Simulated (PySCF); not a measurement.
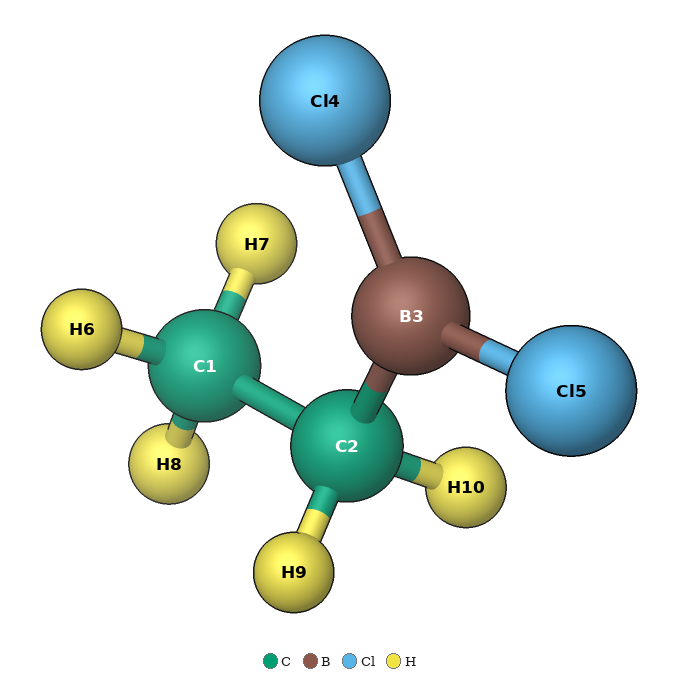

The geometry was computed by an optimisation with GFN2-xTB. No frequency run is at hand to confirm it as a minimum. Properties computed with delta-SCF UKS SCAN, pcX-2 on the ionised atom, pcseg-1 elsewhere, spin-free X2C (PySCF 2.14.0).

Give the core-electron binding energies (to vacuum; p and d levels without spin–orbit splitting) of C1 1s, C2 1s, B3 1s, Cl4 1s, Cl4 2p.

```tsv
atom	level	binding energy (eV)
C1	1s	290.7
C2	1s	290.6
B3	1s	198.2
Cl4	1s	2829.2
Cl4	2p	207.2
```

The geometry is semi-empirical. Around B such bond lengths and angles can be off by a tenth of an ångström or more and by several degrees, and values that hang on the shape move with them.

Run time: the PySCF run behind this (10 atoms in its input) took 29 s of wall time on one thread (processor not recorded).
